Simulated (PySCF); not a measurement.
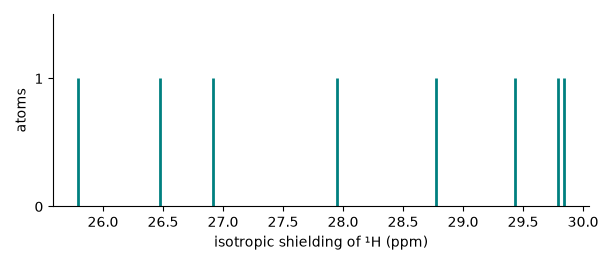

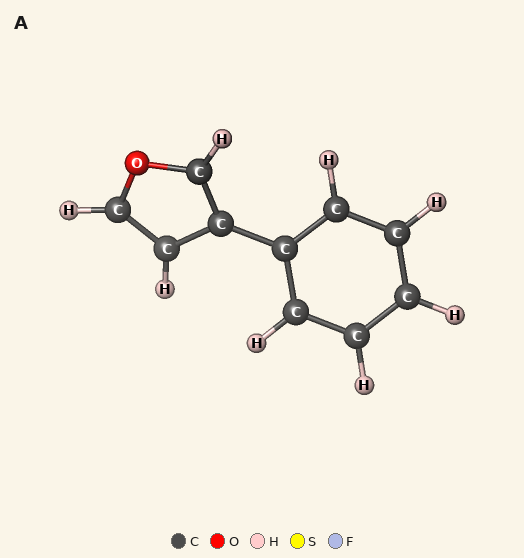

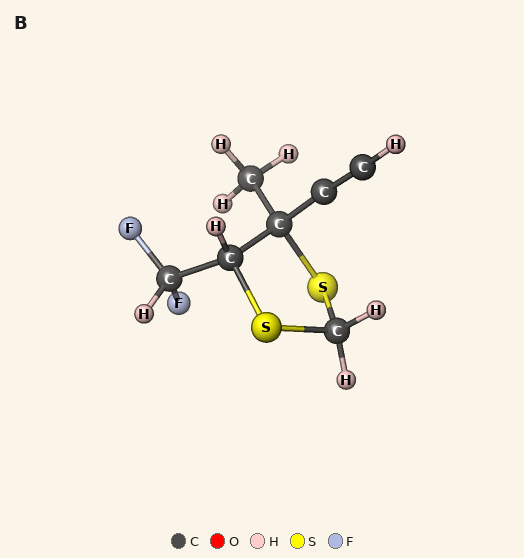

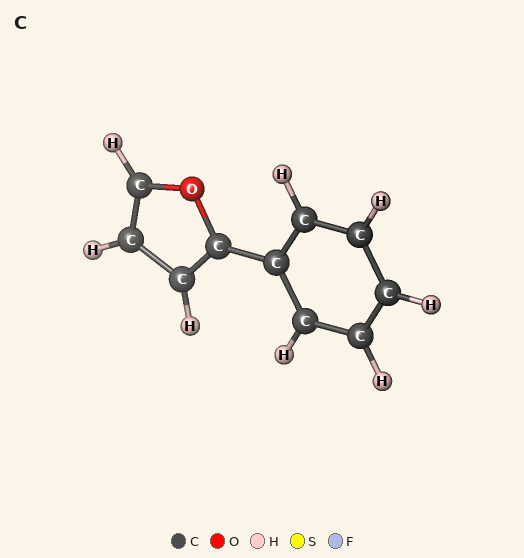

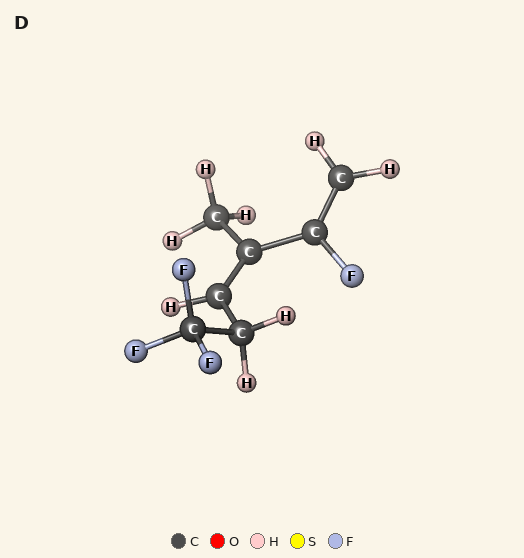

The sticks are computed shieldings of one of the molecules, for one fixed geometry (GFN2-xTB) with near-equal lines merged to their mean. Low shielding means a high chemical shift. Method: GIAO PBE0/pcSseg-1 NMR shielding, non-relativistic, gas phase (PySCF 2.14.0).

### Which molecule gives this pattern?

D, `C=C(F)/C(C)=C\CC(F)(F)F`. Its 8 H atoms give lines at 25.79, 26.48, 26.92, 27.95, 28.77, 29.43, 29.79, 29.84 ppm.

Timing: 4 timed runs behind this (PBE0/pcSseg-1 NMR shielding; inputs of 19 atoms) took 42 to 58 s of wall time each, on one thread (processor not recorded).
